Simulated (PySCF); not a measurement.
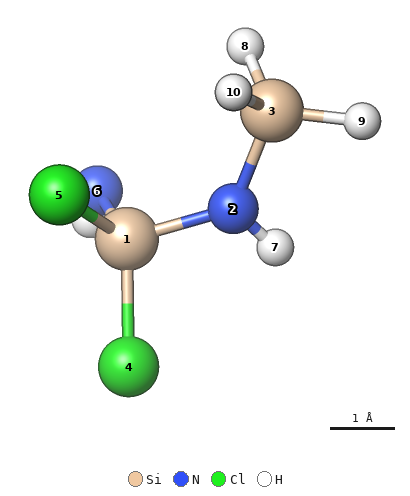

**Figure 1.** The structure as given in the input (ball-and-stick view, seen at an oblique angle; atoms are numbered from 1 in the order of the input). Bond lengths as drawn: Cl–Si 2.01 to 2.02 Å, H–N 0.99 to 1.02 Å, H–Si 1.44 to 1.47 Å and N–Si 1.65 to 1.78 Å.

Geometry relaxation, with input and output: Si₂N₂H₅Cl₂

Si₂N₂H₅Cl₂, multiplicity 2, SMILES [NH][Si](Cl)(Cl)N[SiH3], computed with PBE0-D3(BJ)/def2-SVP geometry optimisation, gas phase (PySCF 2.14.0).

Input file:
```
{"job": {"xc": "PBE0", "basis": "def2-SVP", "d3": "d3bj", "grid": 2, "kind": "geom", "shake": 0.01}, "charge": 0, "multiplicity": 2}
Si     1.061729    -0.682244    -0.518857
N     -0.619741    -0.104816    -0.407420
Si    -1.245872     1.273121     0.462714
Cl     1.074069    -1.897585    -2.136183
Cl     2.163974     0.953715    -0.905317
N      1.470346    -1.298637     0.956408
H     -1.286221    -0.800393    -0.654474
H     -0.874460     1.136684     1.882223
H     -2.670823     1.219429     0.257381
H     -0.605239     2.458584    -0.098429
H      1.564926    -2.286358     1.172251
```

The first line tells a small driver script what to run in PySCF; the rest is the geometry in Å.

Launch command:
```bash
OMP_NUM_THREADS=1 python <driver script> task.json out
```

The program's output:
```
step   0  E = -1610.77261787  max force = 0.052815
step   1  E = -1610.78176914  max force = 0.021315
step   2  E = -1610.78396291  max force = 0.005889
step   3  E = -1610.78436039  max force = 0.003448
step   4  E = -1610.78447590  max force = 0.001612
step   5  E = -1610.78455643  max force = 0.000757
step   6  E = -1610.78458749  max force = 0.000788
step   7  E = -1610.78466599  max force = 0.001884
step   8  E = -1610.78486313  max force = 0.004316
step   9  E = -1610.78468409  max force = 0.013427
step  10  E = -1610.78531546  max force = 0.006608
step  11  E = -1610.78554298  max force = 0.005540
step  12  E = -1610.78647870  max force = 0.006760
step  13  E = -1610.78678747  max force = 0.005750
step  14  E = -1610.78731248  max force = 0.005113
step  15  E = -1610.78759005  max force = 0.001728
step  16  E = -1610.78769799  max force = 0.001262
step  17  E = -1610.78776291  max force = 0.000875
step  18  E = -1610.78778500  max force = 0.000721
step  19  E = -1610.78780830  max force = 0.000540
step  20  E = -1610.78781741  max force = 0.000621
step  21  E = -1610.78783283  max force = 0.000364
step  22  E = -1610.78785146  max force = 0.000536
step  23  E = -1610.78787785  max force = 0.000685
step  24  E = -1610.78790038  max force = 0.000839
step  25  E = -1610.78791468  max force = 0.000566
step  26  E = -1610.78792125  max force = 0.000279
optimisation converged
```

Trajectory as extended XYZ (Å, eV, eV/Å), 9 of the 27 frames kept, from step=0 to step=26:
```
11
Properties=species:S:1:pos:R:3:forces:R:3 step=0 energy=-43831.35550
Si    1.0617   -0.6822   -0.5189   -2.7158   1.4081  -1.1818
N    -0.6197   -0.1048   -0.4074    1.9872  -0.2246   0.1200
Si   -1.2459    1.2731    0.4627    1.0452  -0.6043   0.0009
Cl    1.0741   -1.8976   -2.1362    0.1863  -0.6449  -0.5952
Cl    2.1640    0.9537   -0.9053    0.6901   0.5990  -0.0977
N     1.4704   -1.2986    0.9564    0.6740  -0.5306   1.8009
H    -1.2862   -0.8004   -0.6545   -0.7487  -0.7662  -0.3445
H    -0.8745    1.1367    1.8822   -0.1092   0.2019   0.4732
H    -2.6708    1.2194    0.2574   -1.0446   0.1551  -0.0438
H    -0.6052    2.4586   -0.0984    0.0581   0.6598  -0.1238
H     1.5649   -2.2864    1.1723   -0.0227  -0.2532  -0.0082
11
Properties=species:S:1:pos:R:3:forces:R:3 step=3 energy=-43831.67503
Si    0.9209   -0.8070   -0.7991   -0.1773  -0.0037  -0.1155
N    -0.7122   -0.3698   -0.5145    0.1000  -0.0479   0.0092
Si   -1.3525    1.0120    0.3630   -0.0151  -0.0148  -0.0181
Cl    0.9547   -2.0926   -2.4171    0.0050  -0.0027   0.0433
Cl    2.0114    0.8661   -1.2529    0.0384  -0.0019   0.0098
N     1.6194   -1.4549    0.6469    0.0318   0.0649   0.1246
H    -1.4015   -1.0413   -0.8436    0.0267   0.0089  -0.0186
H    -1.0902    0.9143    1.8287   -0.0056   0.0202   0.0198
H    -2.8254    1.0070    0.1239    0.0015   0.0110   0.0091
H    -0.7450    2.2705   -0.1523   -0.0091   0.0117   0.0129
H     1.7434   -2.4699    0.7117    0.0037  -0.0457  -0.0765
11
Properties=species:S:1:pos:R:3:forces:R:3 step=6 energy=-43831.68121
Si    0.9134   -0.8109   -0.7900    0.0285   0.0180   0.0369
N    -0.7104   -0.3596   -0.5043   -0.0063  -0.0080   0.0169
Si   -1.3627    1.0195    0.3698   -0.0035   0.0083   0.0113
Cl    0.9265   -2.1287   -2.3789   -0.0065  -0.0191  -0.0232
Cl    2.0362    0.8374   -1.2628    0.0008   0.0013  -0.0089
N     1.6331   -1.4577    0.6568   -0.0405  -0.0218  -0.0214
H    -1.3970   -1.0195   -0.8606   -0.0060   0.0132  -0.0138
H    -1.1302    0.9212    1.8415    0.0026  -0.0061  -0.0049
H    -2.8312    1.0230    0.1064    0.0004  -0.0009  -0.0025
H    -0.7457    2.2828   -0.1234    0.0025  -0.0025  -0.0036
H     1.7913   -2.4730    0.6404    0.0280   0.0175   0.0132
11
Properties=species:S:1:pos:R:3:forces:R:3 step=10 energy=-43831.70101
Si    0.8099   -0.8727   -0.7969    0.1095  -0.3398   0.1203
N    -0.7871   -0.3320   -0.5406    0.0308   0.0529  -0.0447
Si   -1.3592    1.0064    0.4476    0.0382  -0.0703  -0.0361
Cl    0.7296   -2.3639   -2.2457   -0.0104   0.2425   0.1583
Cl    2.0546    0.6468   -1.4237   -0.0377  -0.0658  -0.0094
N     1.5505   -1.4239    0.6954   -0.1497   0.1573  -0.2856
H    -1.4876   -0.7774   -1.1265    0.0236  -0.0220  -0.0101
H    -1.3286    0.6677    1.8981   -0.0194   0.0238   0.0409
H    -2.7631    1.2755    0.0210    0.0036   0.0057   0.0085
H    -0.5065    2.2071    0.2117   -0.0052   0.0119   0.0289
H     2.2106   -2.1992    0.5543    0.0167   0.0038   0.0290
11
Properties=species:S:1:pos:R:3:forces:R:3 step=13 energy=-43831.74107
Si    0.7568   -0.9153   -0.8774   -0.1563   0.1821  -0.2020
N    -0.8037   -0.2739   -0.6502    0.0137   0.0055  -0.0400
Si   -1.3134    0.9195    0.5343   -0.0224  -0.0251   0.0804
Cl    0.5909   -2.5486   -2.1069   -0.0043  -0.1845  -0.0981
Cl    2.0616    0.4092   -1.7748    0.0295   0.0239   0.0109
N     1.4612   -1.2131    0.6676    0.1817   0.0355   0.2957
H    -1.4867   -0.5349   -1.3554   -0.0222   0.0204   0.0100
H    -1.5541    0.3267    1.8833   -0.0064  -0.0111  -0.0301
H    -2.5905    1.5014    0.0268    0.0022   0.0081  -0.0096
H    -0.2826    1.9894    0.6657    0.0152  -0.0160  -0.0147
H     2.2837   -1.8260    0.6819   -0.0308  -0.0387  -0.0025
11
Properties=species:S:1:pos:R:3:forces:R:3 step=16 energy=-43831.76585
Si    0.7636   -0.8763   -0.9392    0.0616   0.0176   0.0649
N    -0.7911   -0.2160   -0.7429    0.0034   0.0112  -0.0092
Si   -1.3066    0.8373    0.5699   -0.0106  -0.0130   0.0030
Cl    0.6170   -2.6442   -1.9906    0.0160   0.0217   0.0272
Cl    2.0755    0.3455   -1.9627   -0.0137  -0.0242  -0.0224
N     1.4544   -0.9780    0.6552   -0.0576  -0.0064  -0.0409
H    -1.4766   -0.4215   -1.4637   -0.0015   0.0062   0.0037
H    -1.6788    0.0783    1.7996   -0.0002   0.0002   0.0002
H    -2.5122    1.5663    0.0751   -0.0016  -0.0010   0.0010
H    -0.2256    1.8071    0.8988    0.0014   0.0001   0.0002
H     2.2037   -1.6640    0.7953    0.0029  -0.0125  -0.0278
11
Properties=species:S:1:pos:R:3:forces:R:3 step=20 energy=-43831.76910
Si    0.7621   -0.8731   -0.9426   -0.0145  -0.0254  -0.0319
N    -0.7717   -0.1608   -0.7677   -0.0036   0.0044  -0.0018
Si   -1.3106    0.8257    0.5868   -0.0014  -0.0095   0.0140
Cl    0.5783   -2.7001   -1.8817   -0.0032   0.0146   0.0079
Cl    2.0809    0.2520   -2.0602    0.0064  -0.0006   0.0020
N     1.4500   -0.9512    0.6532    0.0098   0.0025   0.0128
H    -1.4427   -0.3113   -1.5154    0.0028   0.0075   0.0010
H    -1.7352    0.0038    1.7583    0.0039   0.0021  -0.0013
H    -2.4888    1.6006    0.0961   -0.0020  -0.0026  -0.0023
H    -0.2293    1.7583    1.0082   -0.0006   0.0043  -0.0065
H     2.2302   -1.6094    0.7598    0.0025   0.0028   0.0060
11
Properties=species:S:1:pos:R:3:forces:R:3 step=23 energy=-43831.77074
Si    0.7495   -0.8827   -0.9567   -0.0004   0.0072   0.0346
N    -0.7554   -0.1076   -0.8000    0.0001  -0.0352   0.0063
Si   -1.2943    0.8168    0.5984   -0.0028   0.0133  -0.0050
Cl    0.5153   -2.7390   -1.8186   -0.0002  -0.0099  -0.0153
Cl    2.1024    0.1598   -2.1127    0.0046  -0.0041  -0.0006
N     1.4180   -0.9391    0.6509   -0.0005   0.0247  -0.0111
H    -1.4194   -0.2038   -1.5624    0.0046   0.0161  -0.0082
H    -1.6687   -0.0519    1.7520    0.0041  -0.0027   0.0011
H    -2.5070    1.5619    0.1458   -0.0022  -0.0026   0.0044
H    -0.2433    1.7803    1.0279   -0.0036   0.0025   0.0021
H     2.2260   -1.5602    0.7702   -0.0037  -0.0092  -0.0083
11
Properties=species:S:1:pos:R:3:forces:R:3 step=26 energy=-43831.77192
Si    0.7501   -0.8838   -0.9584    0.0065   0.0064   0.0026
N    -0.7470   -0.0934   -0.8086   -0.0144  -0.0100   0.0109
Si   -1.2917    0.8150    0.5994    0.0029  -0.0009  -0.0060
Cl    0.5017   -2.7421   -1.8142    0.0021  -0.0011   0.0047
Cl    2.1233    0.1304   -2.1163   -0.0049   0.0044  -0.0021
N     1.4155   -0.9221    0.6506    0.0013  -0.0069  -0.0084
H    -1.4036   -0.1648   -1.5801    0.0076   0.0082  -0.0073
H    -1.5959   -0.0665    1.7634    0.0010   0.0001   0.0010
H    -2.5486    1.4988    0.1716    0.0005  -0.0008  -0.0015
H    -0.2816    1.8323    1.0036   -0.0001   0.0001   0.0016
H     2.2007   -1.5694    0.7838   -0.0025   0.0005   0.0045
```

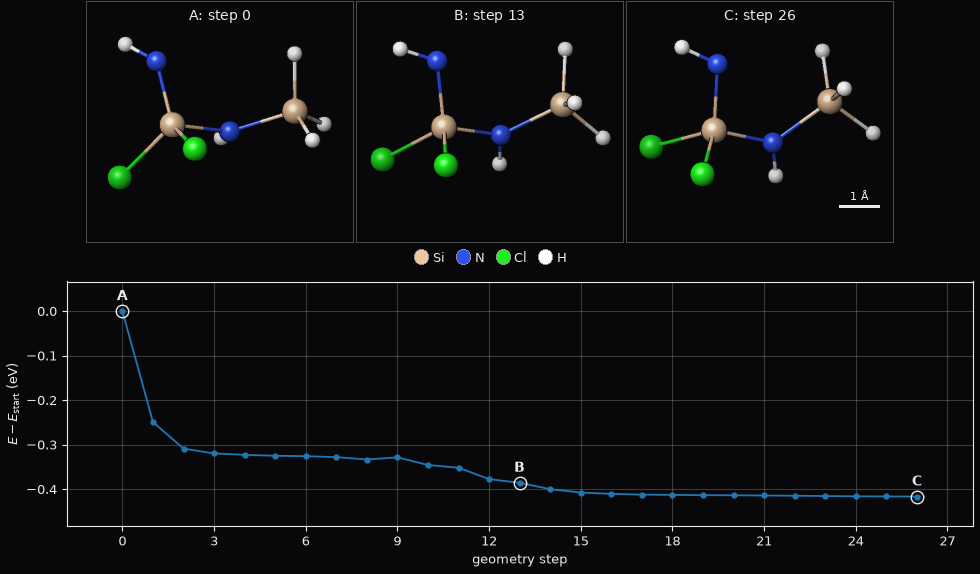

**Figure 2.** Frames of the relaxation (ball-and-stick view, seen at a tilt) above the curves, on which the letters mark them (steps are counted from 0).

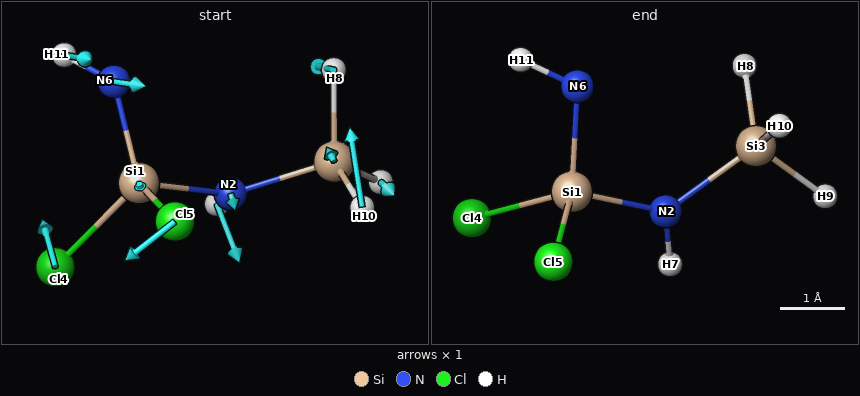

**Figure 3.** Before (left) and after (right) the relaxation, at one scale (ball-and-stick view, seen at a tilt). The teal arrows give the displacements, at true length. H10 moves most after the best rigid fit: 1.31 Å. By element the largest moves are H 1.31 Å, Cl 1.07 Å, N 0.63 Å, Si 0.33 Å. Among the contacts that change: Si1–N6 1.650 → 1.742 Å, Si1–N2 1.781 → 1.700 Å, Si3–H9 1.441 → 1.493 Å, Si1–Cl5 2.010 → 2.063 Å. Among the angles that change: Si1–N6–H11 125.2° → 115.2°, N2–Si1–Cl5 105.4° → 114.0°, N2–Si1–Cl4 104.5° → 110.5°. The energy falls by 0.416 eV in 26 geometry steps. Largest force component: 2.7 eV/Å at the start, 0.014 eV/Å at the end. (Atoms are counted from 1 in the order of the input.)

Summary:

- outcome: converged
- total energy: −1610.787921 hartree
- ⟨S²⟩: 0.753
- dipole moment: 0.70 D
- point group: C1
- hardware: 1 CPU thread, shared host
- wall time: 7.9 min
- peak memory: 0.64 GiB

Hardware used: one thread of Arm Neoverse V1. The machine was shared with other jobs.
